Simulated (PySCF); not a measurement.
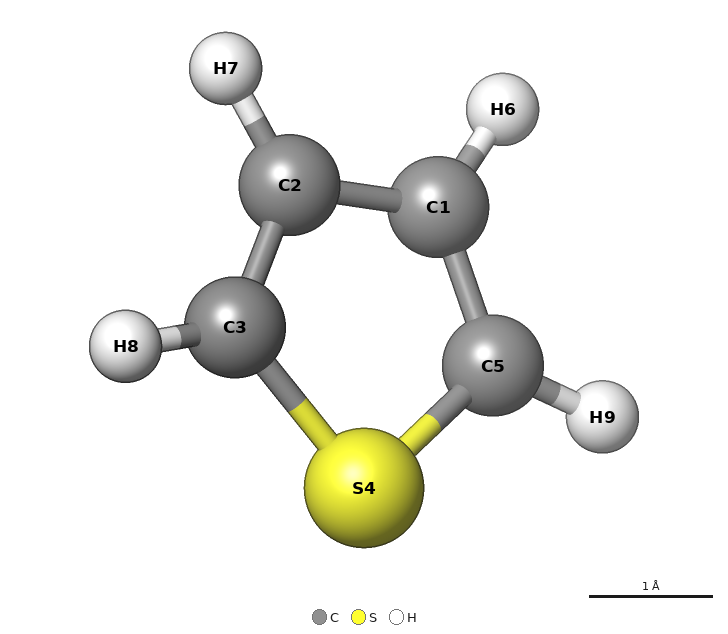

The atoms are numbered. The computed structure is the end point of a PBE0-D3(BJ)/def2-SVP optimisation. No frequency run is at hand to confirm it as a minimum.

List the bonds and their lengths.

```
 bond  length (Å)     order
C1–C2       1.424  aromatic
C1–C5       1.370  aromatic
C1–H6       1.091    single
C2–C3       1.370  aromatic
C2–H7       1.091    single
C3–S4       1.717  aromatic
C3–H8       1.089    single
S4–C5       1.717  aromatic
C5–H9       1.089    single
```

The PBE0-D3(BJ)/def2-SVP geometry optimisation behind this (9 atoms in its input) took 37 s of wall time on one thread (processor not recorded).
